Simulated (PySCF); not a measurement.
**C6H8NS (doublet): density, localisation and related maps**

The calculation's input:

```
{"job": {"kind": "epr", "basis": "pcH-1"}, "charge": 0, "multiplicity": 2}
N      2.292860     1.188159     0.038829
C      1.150975     1.132753     0.436012
C      0.086390     0.248180     0.968841
C      0.497038    -1.162169     0.670735
C     -0.062222    -1.591653    -0.453683
C     -1.028127    -0.592647    -1.021821
C     -1.190371     0.429696     0.119767
S     -1.365929     2.172174    -0.428567
H      3.020662     0.470569     0.014515
H     -0.066396     0.479965     2.025161
H      1.235044    -1.669867     1.268019
H      0.139208    -2.531471    -0.937167
H     -0.609503    -0.119275    -1.918897
H     -1.981245    -1.047019    -1.303211
H     -2.086491     0.200778     0.704189
H     -0.039492     2.400770    -0.194132
```

Launched as:

```sh
OMP_NUM_THREADS=1 python probes_run.py task.json out
```

Geometry: GFN2-xTB.

Theory: UKS B3LYP, pcH-1 on C H N S, non-relativistic, mean-field spin-orbit, GIAO (PySCF).

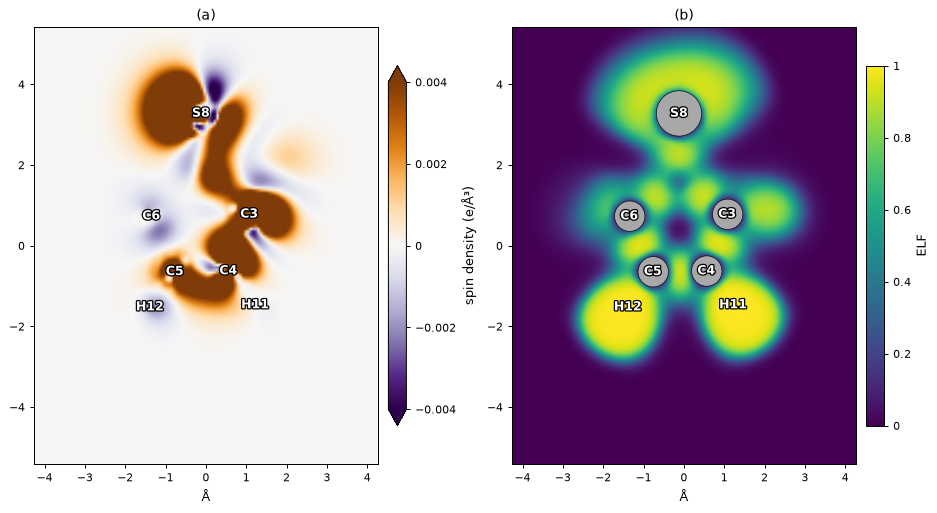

Figure 1. (a) spin density; (b) electron localisation function on the plane of atoms C3, C4 and C5. Grey discs cover the atomic cores in the ELF map.

Question: Describe what can be read from this map.

Answer: The plane passes through C, S and H nuclei. C–C (1.33 Å): the ELF peaks at about 0.90 between the atoms (a multiple bond). C–C (1.50 Å): the ELF peaks at about 0.95 between the atoms (localised, covalent bonding). C–H (1.08 Å): the ELF climbs to about 1 towards the hydrogen, as it does in any bond to H (a covalent bond by its length). The ELF also peaks beside S8, away from the bonds: non-bonding electrons, paired or unpaired. The unpaired spin (1 electron) lies mostly on C2 (about 0.4), N1 (about 0.2), S8 (about 0.1), H9 (about 0.1) and C3 (about 0.1), in electrons by Hirshfeld's partition.

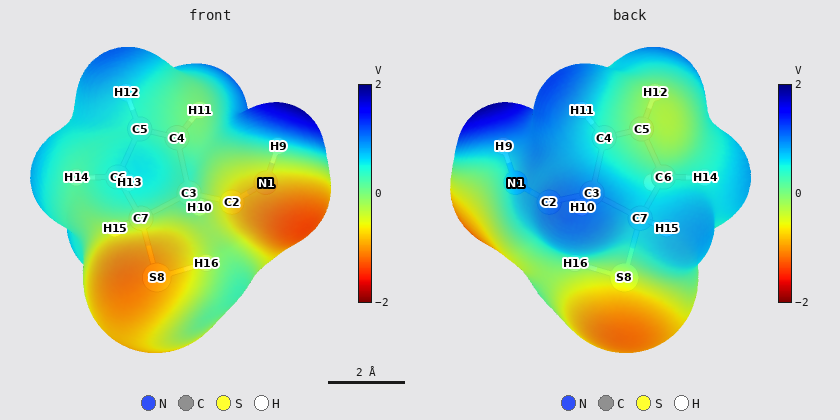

Figure 2. The electrostatic potential painted on the density surface at 0.002 e/bohr³, seen from the front and from behind; red is negative and blue positive.

Question: Where is the surface potential most negative and most positive?

Answer: The most negative region (about −1.4 V) lies over N1, the most positive (about +1.8 V) over H9. N1 is a likely acceptor of a hydrogen bond.

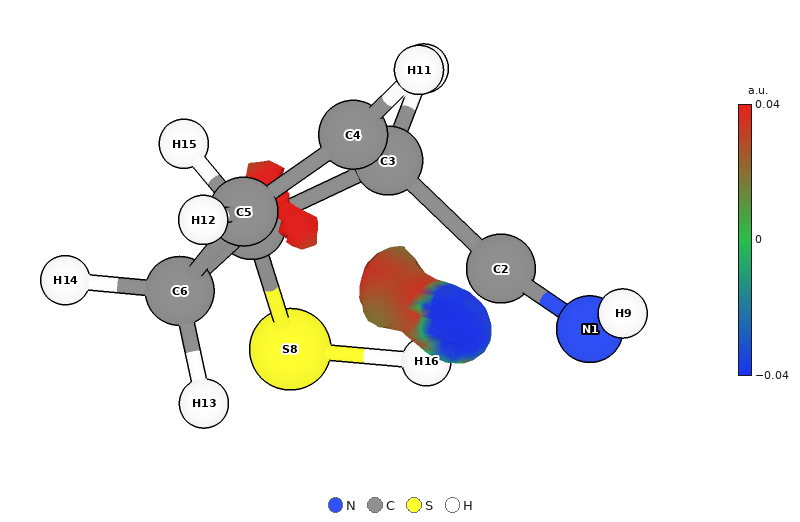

Figure 3. Non-covalent interaction (NCI) plot: the surface where the reduced density gradient is 0.5, for densities under 0.05 a.u., coloured by sign(λ₂)ρ; seen from one side.

Question: Identify the weak interactions.

Answer:
- H16···C2 (1.8 Å): a weak contact, attractive (blue-green) on one side and crowded (olive to red) on the other
- Inside the ring or cage of C3, C4, C5, C6 and C7: steric crowding (red)

The PySCF run behind this (16 atoms in its input) took 89 s of wall time on one thread of Arm Neoverse V2, with a peak memory of 0.97 GiB. The host was shared, so the time is rough.
